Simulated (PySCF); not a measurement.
**C4H11Ga (GaH2(iBu)): density, localisation and related maps**

Input file:

```
{"job": {"kind": "uv", "xc": "CAM-B3LYP", "basis": "def2-SVPD", "ip": false, "nstates": 15}, "charge": 0, "multiplicity": 1}
Ga     0.961498     1.542243     1.233526
H      2.539350     1.540560     1.269613
H      0.223018     2.936607     1.206347
C     -0.059106    -0.163175     1.269505
C     -0.420670    -0.711120    -0.118213
C      0.824853    -1.013781    -0.944607
C     -1.360342     0.227844    -0.867021
H     -0.979576     0.001681     1.855823
H      0.544179    -0.905239     1.819799
H     -0.959462    -1.667218     0.024668
H      1.392569    -0.091124    -1.165455
H      0.567963    -1.475134    -1.910926
H      1.506749    -1.695318    -0.413572
H     -0.879466     1.202457    -1.066363
H     -2.274509     0.429834    -0.287665
H     -1.661408    -0.193066    -1.839040
```

Run with:

```sh
OMP_NUM_THREADS=1 python probes_run.py task.json out
```

Geometry: PBE0-D3(BJ)/def2-SVP.

All numbers below come from PySCF, CAM-B3LYP/def2-SVPD, SCF density, gas phase.

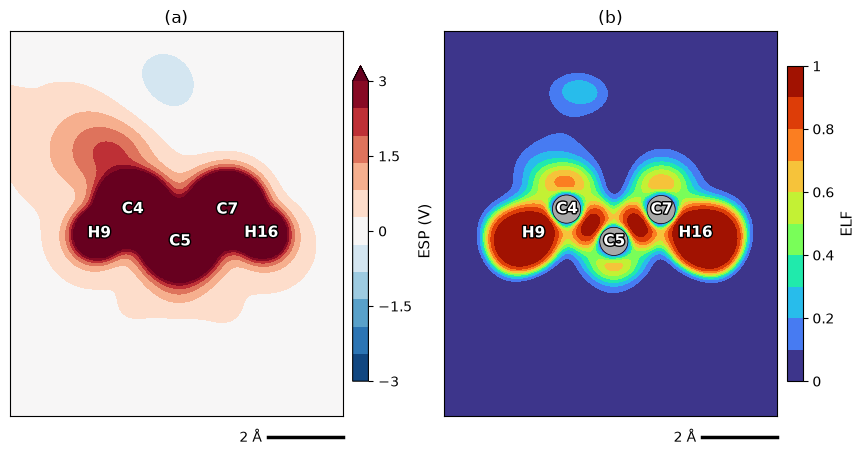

Figure 1. (a) molecular electrostatic potential; (b) electron localisation function on the plane of atoms C5, C7 and H16. Grey discs cover the atomic cores in the ELF map.

Describe what can be read from this map.

Answer. The section cuts through C and H sites.
C–C (1.52 Å): the ELF peaks at about 0.95 between the atoms: a covalent bond.
C–H (1.10 Å): the ELF climbs to about 1 towards the hydrogen, as it does in any bond to H; a covalent bond by its length.
In this plane, outside the dense part of the molecule, the potential is most negative (−0.3 V) near H3, which lies off the plane.

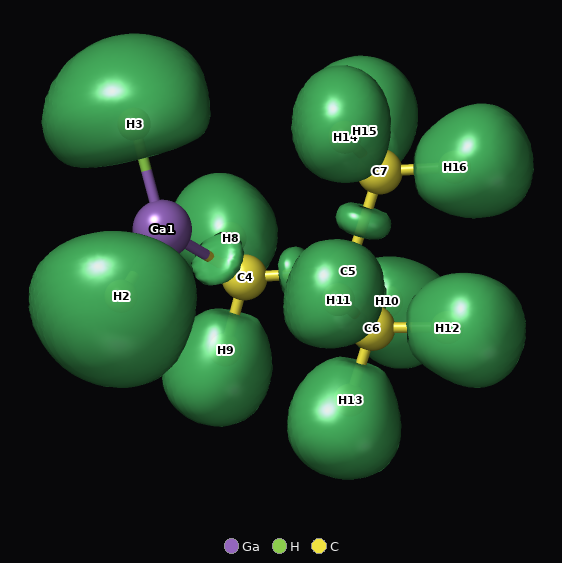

Figure 2. Isosurface of the electron localisation function at 0.85 (green), seen at an oblique angle. Only the valence region is drawn (cores and ρ < 0.01 e/Å³ removed).

Describe the localisation domains.

Answer. The ELF exceeds this value in three regions between bonded C–C atoms (shared pairs), eleven regions around hydrogen nuclei and one lobe of the valence shell of C pointing towards Ga (polar bonds). Profiles from the grid: C–Ga (1.99 Å): the ELF peaks at about 0.90 in the valence shell of C, 0.7 Å from its nucleus, and is about 0.60 at the midpoint.

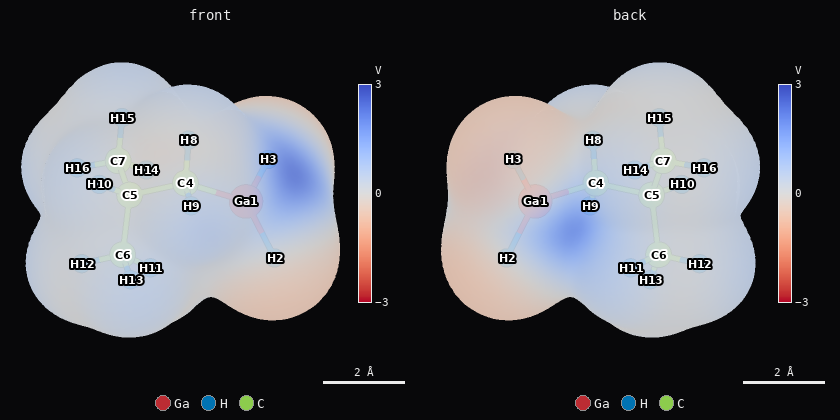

Figure 3. The electrostatic potential painted on the density surface at 0.001 e/bohr³, seen from the front and from behind; red is negative and blue positive.

Where is the surface potential most negative and most positive?

Answer. The most negative region (about −0.5 V, or −12 kcal/mol for a unit charge) lies over H2 and H3, the most positive (about +2.0 V, or +46 kcal/mol for a unit charge) over Ga1.

How polar is the molecule by this calculation?

Answer. Its dipole moment is 1.11 D.

The TDDFT CAM-B3LYP/def2-SVPD run behind this (16 atoms in its input) needed 58 s of wall time on one thread of Arm Neoverse V2, with a peak memory of 0.98 GiB. The host was shared with other jobs.
